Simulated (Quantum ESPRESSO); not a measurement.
# Carriers in GaN (4H polytype, cell built by hand), part 2 of 7

Aim: where do the bands of GaN (4H polytype, cell built by hand) have their extrema, how heavy are electrons and holes, and what Seebeck coefficient follows?

Quantum ESPRESSO 7.5; DFT PBEsol, scalar-relativistic, plane waves, GBRV ultrasoft pseudopotentials.

So far, gap on the ground-state mesh (eV): step 2 (a first look on a coarse mesh) 1.74.

### Step 3. Relaxation

Band edges move by tens of meV for each per cent of volume, so cell and ions are relaxed before anything is read from the bands.

Contents of relax.in:

```
&CONTROL
  calculation   = 'vc-relax'
  prefix        = 'x'
  outdir        = './tmp'
  pseudo_dir    = './pseudo'
  tprnfor       = .true.
  tstress       = .true.
  forc_conv_thr = 2.0d-05
  etot_conv_thr = 1.0d-07
  nstep         = 40
/
&SYSTEM
  ibrav       = 0
  nat         = 8
  ntyp        = 2
  ecutwfc     = 45.0
  ecutrho     = 270.0
  occupations = 'fixed'
  nbnd        = 50
/
&ELECTRONS
  conv_thr         = 1.0d-11
  mixing_beta      = 0.7
  electron_maxstep = 100
/
&IONS
/
&CELL
  press_conv_thr = 0.1
/
ATOMIC_SPECIES
 Ga     69.7230  Ga.upf
 N      14.0070  N.upf
CELL_PARAMETERS angstrom
     3.189000000    0.000000000    0.000000000
    -1.594500000    2.761755000    0.000000000
     0.000000000    0.000000000   10.415230000
ATOMIC_POSITIONS crystal
 Ga     0.666667000   0.333333000   0.000000000
 Ga     0.000000000   0.000000000   0.250000000
 Ga     0.333333000   0.666667000   0.500000000
 Ga     0.000000000   0.000000000   0.750000000
 N      0.666667000   0.333333000   0.187500000
 N      0.000000000   0.000000000   0.437500000
 N      0.333333000   0.666667000   0.687500000
 N      0.000000000   0.000000000   0.937500000
K_POINTS automatic
 9 9 4 0 0 0
```

Launch:

```console
$ OMP_NUM_THREADS=1 mpirun -n 4 pw.x -nk 4 -in relax.in > relax.out
```

The log of the run:

```text
[banner, memory and clock lines left out]
Program PWSCF v.7.5

     Message from routine setup:
     using ibrav=0 with symmetry is DISCOURAGED, use correct ibrav instead

     G-vector sticks info

     bravais-lattice index     =            0
     lattice parameter (alat)  =       6.0263  a.u.
     unit-cell volume          =     619.0206 (a.u.)^3
     number of atoms/cell      =            8
     number of atomic types    =            2
     number of electrons       =        96.00
     number of Kohn-Sham states=           50
     kinetic-energy cutoff     =      45.0000  Ry
     charge density cutoff     =     270.0000  Ry
     scf convergence threshold =      1.0E-11
     mixing beta               =       0.7000
     number of iterations used =            8  plain     mixing
     energy convergence thresh.=      1.0E-07
     force convergence thresh. =      2.0E-05
     press convergence thresh. =      1.0E-01
     Exchange-correlation= SLA  PW   PSX  PSC
                           (   1   4  10   8   0   0   0)
     nstep                     =           40

     celldm(1)=   6.026337  celldm(2)=   0.000000  celldm(3)=   0.000000
     celldm(4)=   0.000000  celldm(5)=   0.000000  celldm(6)=   0.000000

     crystal axes: (cart. coord. in units of alat)
               a(1) = (   1.000000   0.000000   0.000000 )
               a(2) = (  -0.500000   0.866025   0.000000 )
               a(3) = (   0.000000   0.000000   3.265986 )

     reciprocal axes: (cart. coord. in units 2 pi/alat)
               b(1) = (  1.000000  0.577350 -0.000000 )
               b(2) = (  0.000000  1.154701  0.000000 )
               b(3) = (  0.000000 -0.000000  0.306186 )

     PseudoPot. # 1 for Ga read from file:
     ./pseudo/Ga.upf
     Pseudo is Ultrasoft + core correction, Zval = 19.0
     Using radial grid of  871 points,  6 beta functions with:
                l(1) =   0
                l(2) =   0
                l(3) =   1
                l(4) =   1
                l(5) =   2
                l(6) =   2
     Q(r) pseudized with  8 coefficients,  rinner =    1.250   1.250   1.250
                                                       1.250   1.250

     PseudoPot. # 2 for N  read from file:
     ./pseudo/N.upf
     Pseudo is Ultrasoft + core correction, Zval =  5.0
     Using radial grid of  729 points,  4 beta functions with:
                l(1) =   0
                l(2) =   0
                l(3) =   1
                l(4) =   1
     Q(r) pseudized with  8 coefficients,  rinner =    0.900   0.900   0.900

     atomic species   valence    mass     pseudopotential
     Ga               19.00    69.72300     Ga( 1.00)
     N                 5.00    14.00700     N ( 1.00)

     12 Sym. Ops. (no inversion) found ( 6 have fractional translation)

   Cartesian axes

     site n.     atom                  positions (alat units)
         1        Ga     tau(   1) = (   0.5000005   0.2886748   0.0000000  )
         2        Ga     tau(   2) = (   0.0000000   0.0000000   0.8164966  )
         3        Ga     tau(   3) = (  -0.0000005   0.5773506   1.6329931  )
         4        Ga     tau(   4) = (   0.0000000   0.0000000   2.4494897  )
         5        N      tau(   5) = (   0.5000005   0.2886748   0.6123724  )
         6        N      tau(   6) = (   0.0000000   0.0000000   1.4288690  )
         7        N      tau(   7) = (  -0.0000005   0.5773506   2.2453655  )
         8        N      tau(   8) = (   0.0000000   0.0000000   3.0618621  )

     number of k points=    36
                       cart. coord. in units 2pi/alat
        k(    1) = (   0.0000000   0.0000000   0.0000000), wk =   0.0061728
        k(    2) = (   0.0000000   0.0000000   0.0765466), wk =   0.0123457
        k(    3) = (   0.0000000   0.0000000  -0.1530931), wk =   0.0061728
        k(    4) = (   0.0000000   0.1283001   0.0000000), wk =   0.0370370
        k(    5) = (   0.0000000   0.1283001   0.0765466), wk =   0.0740741
        k(    6) = (   0.0000000   0.1283001  -0.1530931), wk =   0.0370370
        k(    7) = (   0.0000000   0.2566001   0.0000000), wk =   0.0370370
        k(    8) = (   0.0000000   0.2566001   0.0765466), wk =   0.0740741
        k(    9) = (   0.0000000   0.2566001  -0.1530931), wk =   0.0370370
        k(   10) = (   0.0000000   0.3849002   0.0000000), wk =   0.0370370
        k(   11) = (   0.0000000   0.3849002   0.0765466), wk =   0.0740741
        k(   12) = (   0.0000000   0.3849002  -0.1530931), wk =   0.0370370
        k(   13) = (   0.0000000   0.5132002   0.0000000), wk =   0.0370370
        k(   14) = (   0.0000000   0.5132002   0.0765466), wk =   0.0740741
        k(   15) = (   0.0000000   0.5132002  -0.1530931), wk =   0.0370370
        k(   16) = (   0.1111111   0.1924501   0.0000000), wk =   0.0370370
[...]
Dense  grid:    46399 G-vectors     FFT dimensions: (  32,  32, 108)

     Smooth grid:    25135 G-vectors     FFT dimensions: (  25,  25,  90)

     Initial potential from superposition of free atoms

     starting charge      92.0000, renormalised to      96.0000
     Starting wfcs are   64 randomized atomic wfcs

     per-process dynamical memory:    64.3 Mb

     Self-consistent Calculation

     iteration #  1     ecut=    45.00 Ry     beta= 0.70
     Davidson diagonalization with overlap
     ethr =  1.00E-02,  avg # of iterations =  2.6

     total energy              =   -1728.55855718 Ry
     estimated scf accuracy    <      20.20096545 Ry

     iteration #  2     ecut=    45.00 Ry     beta= 0.70
     Davidson diagonalization with overlap
     ethr =  1.00E-02,  avg # of iterations =  3.0

     total energy              =   -1737.89753503 Ry
     estimated scf accuracy    <      19.38754818 Ry

     iteration #  3     ecut=    45.00 Ry     beta= 0.70
     Davidson diagonalization with overlap
     ethr =  1.00E-02,  avg # of iterations =  2.4

     total energy              =   -1740.64153971 Ry
     estimated scf accuracy    <       0.84817292 Ry

     iteration #  4     ecut=    45.00 Ry     beta= 0.70
     Davidson diagonalization with overlap
     ethr =  8.84E-04,  avg # of iterations =  2.1

     total energy              =   -1740.63814310 Ry
     estimated scf accuracy    <       0.15389881 Ry

     iteration #  5     ecut=    45.00 Ry     beta= 0.70
     Davidson diagonalization with overlap
     ethr =  1.60E-04,  avg # of iterations =  3.9

     total energy              =   -1740.67516014 Ry
     estimated scf accuracy    <       0.00567982 Ry

     iteration #  6     ecut=    45.00 Ry     beta= 0.70
     Davidson diagonalization with overlap
     ethr =  5.92E-06,  avg # of iterations =  5.9

[...]
12 Sym. Ops. (no inversion) found ( 6 have fractional translation)

   Cartesian axes

     site n.     atom                  positions (alat units)
         1        Ga     tau(   1) = (   0.4985702   0.2878491  -0.0001801  )
         2        Ga     tau(   2) = (  -0.0000000  -0.0000000   0.8122322  )
         3        Ga     tau(   3) = (  -0.0000005   0.5756990   1.6264087  )
         4        Ga     tau(   4) = (  -0.0000000   0.0000000   2.4388210  )
         5        N      tau(   5) = (   0.4985702   0.2878491   0.6108517  )
         6        N      tau(   6) = (   0.0000000   0.0000000   1.4236268  )
         7        N      tau(   7) = (  -0.0000005   0.5756990   2.2374406  )
         8        N      tau(   8) = (   0.0000000   0.0000000   3.0502156  )

     number of k points=    36
                       cart. coord. in units 2pi/alat
[...]
k(   29) = (   0.2228597   0.3860044   0.0768479), wk =   0.0740741
        k(   30) = (   0.2228597   0.3860044  -0.1536959), wk =   0.0370370
        k(   31) = (   0.2228597   0.5146725   0.0000000), wk =   0.0740741
        k(   32) = (   0.2228597   0.5146725   0.0768479), wk =   0.1481481
        k(   33) = (   0.2228597   0.5146725  -0.1536959), wk =   0.0740741
        k(   34) = (   0.3342896   0.5790066   0.0000000), wk =   0.0123457
        k(   35) = (   0.3342896   0.5790066   0.0768479), wk =   0.0246914
        k(   36) = (   0.3342896   0.5790066  -0.1536959), wk =   0.0123457

     Dense  grid:    46003 G-vectors     FFT dimensions: (  32,  32, 108)

     Smooth grid:    24953 G-vectors     FFT dimensions: (  25,  25,  90)

     Check: negative core charge=   -0.000001

     Initial potential from superposition of free atoms

     starting charge      92.0000, renormalised to      96.0000
     Starting wfcs are   64 randomized atomic wfcs

     per-process dynamical memory:    85.6 Mb

     Self-consistent Calculation

[...]
c_bands:  1 eigenvalues not converged
[...]
total energy              =   -1740.67773936 Ry
[...]
iteration #  9     ecut=    45.00 Ry     beta= 0.70
     Davidson diagonalization with overlap
     ethr =  5.94E-08,  avg # of iterations =  2.7

     total energy              =   -1740.67774652 Ry
     estimated scf accuracy    <       0.00000508 Ry

     iteration # 10     ecut=    45.00 Ry     beta= 0.70
     Davidson diagonalization with overlap
     ethr =  5.29E-09,  avg # of iterations =  3.8

     total energy              =   -1740.67774741 Ry
     estimated scf accuracy    <       0.00000091 Ry

     iteration # 11     ecut=    45.00 Ry     beta= 0.70
     Davidson diagonalization with overlap
     ethr =  9.46E-10,  avg # of iterations =  2.6

     total energy              =   -1740.67774762 Ry
     estimated scf accuracy    <       0.00000002 Ry

     iteration # 12     ecut=    45.00 Ry     beta= 0.70
     Davidson diagonalization with overlap
     ethr =  1.90E-11,  avg # of iterations =  4.0

     total energy              =   -1740.67774763 Ry
     estimated scf accuracy    <          1.8E-09 Ry

     iteration # 13     ecut=    45.00 Ry     beta= 0.70
     Davidson diagonalization with overlap
     ethr =  1.85E-12,  avg # of iterations =  2.6

     total energy              =   -1740.67774763 Ry
     estimated scf accuracy    <          1.7E-10 Ry

     iteration # 14     ecut=    45.00 Ry     beta= 0.70
     Davidson diagonalization with overlap
     ethr =  1.74E-13,  avg # of iterations =  3.8

     total energy              =   -1740.67774763 Ry
     estimated scf accuracy    <          1.3E-11 Ry

     iteration # 15     ecut=    45.00 Ry     beta= 0.70
     Davidson diagonalization with overlap
     ethr =  1.00E-13,  avg # of iterations =  1.7

     total energy              =   -1740.67774763 Ry
     estimated scf accuracy    <          1.9E-13 Ry

     iteration # 16     ecut=    45.00 Ry     beta= 0.70
     Davidson diagonalization with overlap
     ethr =  1.00E-13,  avg # of iterations =  1.0

     End of self-consistent calculation

[...]
k =-0.0000-0.0000-0.1537 (  3114 PWs)   bands (ev):

[...]
k = 0.0000 0.5147-0.1537 (  3106 PWs)   bands (ev):

[...]
k = 0.1114 0.1930-0.1537 (  3156 PWs)   bands (ev):

[...]
k = 0.1114 0.3217-0.1537 (  3132 PWs)   bands (ev):

[...]
k = 0.1114 0.4503-0.1537 (  3126 PWs)   bands (ev):

[...]
k = 0.1114 0.5790 0.0000 (  3132 PWs)   bands (ev):

[...]
k = 0.1114 0.5790 0.0768 (  3108 PWs)   bands (ev):

[...]
k = 0.1114 0.5790-0.1537 (  3108 PWs)   bands (ev):

[...]
k = 0.2229 0.3860 0.0000 (  3114 PWs)   bands (ev):

[...]
k = 0.2229 0.3860 0.0768 (  3118 PWs)   bands (ev):

[...]
16.2668  16.6436

          k = 0.2229 0.3860-0.1537 (  3132 PWs)   bands (ev):

[...]
16.4328  16.4329

          k = 0.2229 0.5147 0.0000 (  3105 PWs)   bands (ev):

[...]
15.9316  16.5122

          k = 0.2229 0.5147 0.0768 (  3107 PWs)   bands (ev):

[...]
16.0557  16.3734

          k = 0.2229 0.5147-0.1537 (  3106 PWs)   bands (ev):

[...]
16.2318  16.2318

          k = 0.3343 0.5790 0.0000 (  3132 PWs)   bands (ev):

[...]
16.6781  16.6781

          k = 0.3343 0.5790 0.0768 (  3123 PWs)   bands (ev):

[...]
-0.5220  -0.5117  -0.4824  -0.4824   4.6909   4.7541   4.7541   5.2667
     6.0837   6.0838   7.2650   7.2651   8.0390   8.7510   8.7511   9.1024
    16.4209  16.4209

          k = 0.3343 0.5790-0.1537 (  3108 PWs)   bands (ev):

   -81.6852 -81.6852 -81.6851 -81.6851 -81.6839 -81.6839 -81.6571 -81.6570
   -81.6551 -81.6551 -81.6550 -81.6550  -4.0682  -4.0682  -4.0459  -4.0459
    -2.5191  -2.5190  -2.4108  -2.4108  -2.3982  -2.3982  -2.3734  -2.3734
    -2.3072  -2.3072  -2.2802  -2.2802  -2.2623  -2.2622  -2.2243  -2.2242
    -0.5169  -0.5169  -0.4823  -0.4823   4.7276   4.7276   4.9449   4.9449
     6.2441   6.2441   7.0391   7.0391   8.5903   8.5904   8.8619   8.8620
    16.2385  16.2386

     highest occupied, lowest unoccupied level (ev):    10.8305   12.6461

!    total energy              =   -1740.67774763 Ry
     estimated scf accuracy    <          1.4E-14 Ry

     The total energy is the sum of the following terms:
     one-electron contribution =   -1345.43950840 Ry
     hartree contribution      =     723.34985262 Ry
     xc contribution           =    -213.90841611 Ry
     ewald contribution        =    -904.67967574 Ry

     convergence has been achieved in  16 iterations

     Forces acting on atoms (cartesian axes, Ry/au):

     atom    1 type  1   force =    -0.00000000   -0.00000000   -0.00000848
     atom    2 type  1   force =     0.00000000   -0.00000000    0.00000545
     atom    3 type  1   force =    -0.00000000    0.00000000   -0.00000848
     atom    4 type  1   force =     0.00000000   -0.00000000    0.00000545
     atom    5 type  2   force =     0.00000000    0.00000000   -0.00000900
     atom    6 type  2   force =    -0.00000000   -0.00000000    0.00001203
     atom    7 type  2   force =    -0.00000000   -0.00000000   -0.00000900
     atom    8 type  2   force =     0.00000000    0.00000000    0.00001203

     Total force =     0.000026     Total SCF correction =     0.000000

     Computing stress (Cartesian axis) and pressure

          total   stress  (Ry/bohr**3)                   (kbar)     P=       -0.22
  -0.00000138   0.00000000  -0.00000000           -0.20        0.00       -0.00
   0.00000000  -0.00000138  -0.00000000            0.00       -0.20       -0.00
  -0.00000000  -0.00000000  -0.00000171           -0.00       -0.00       -0.25

     XML data file, charge density, pseudopotentials, collected wavefunctions
```

Wall time 4.1 min (4 MPI ranks of Arm Neoverse V1, shared host); peak memory 0.13 GiB; 16 min of CPU time.

The steps of the relaxation:

```
step  energy less that of the first step (eV)  largest force (eV/Å)  volume (Å³)
   1                                   0.0000                0.0748        91.73
   2                                  -0.0054                0.0345        90.88
   3                                  -0.0054                0.0184        90.84
   4                                  -0.0055                0.0057        90.83
   5                                  -0.0055                0.0036        90.84
   6                                  -0.0055                0.0010        90.85
   7                                  -0.0055                0.0006        90.85
   8                                  -0.0055                0.0003        90.85
   9                                  -0.0010                0.0003        90.85
```

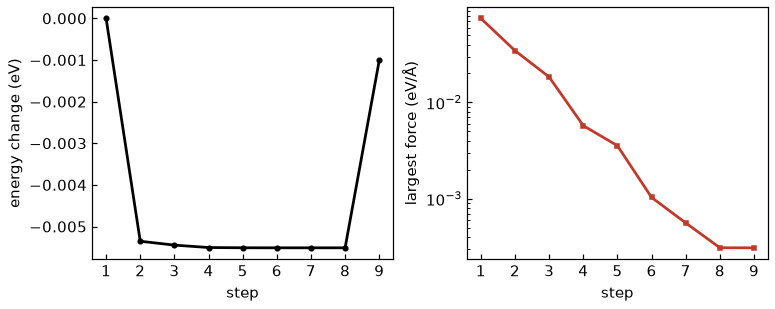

Energy and largest force along the relaxation.

```
conventional cell, symmetrised  before   after  change
                         a (Å)   3.189   3.180  -0.3 %
                         b (Å)   3.189   3.180  -0.3 %
                         c (Å)  10.415  10.374  -0.4 %
              volume (Å³/atom)   11.47   11.36  -1.0 %
```

This step gave:

- free energy: -23683.1273 eV
- energy per atom: -2960.3909 eV
- volume per atom: 11.36 Å³
- pressure: -0.02167 GPa
- gap on the ground-state mesh: 1.816 eV

The cell shrank by 1.0 % in volume.

[end of part 2 of 7]

[Launcher and loader lines and one remark on files are left out of these logs.]

[Logs are printed without paths, hosts, clocks, repeated set-up lines and the standing remarks that a program may print on its own settings, such as how far it seeks lower states.]

[Hosts, paths, dates, database ids (printed as entryN), source tags and the programs' standing remarks are cut or masked in the printed files.]
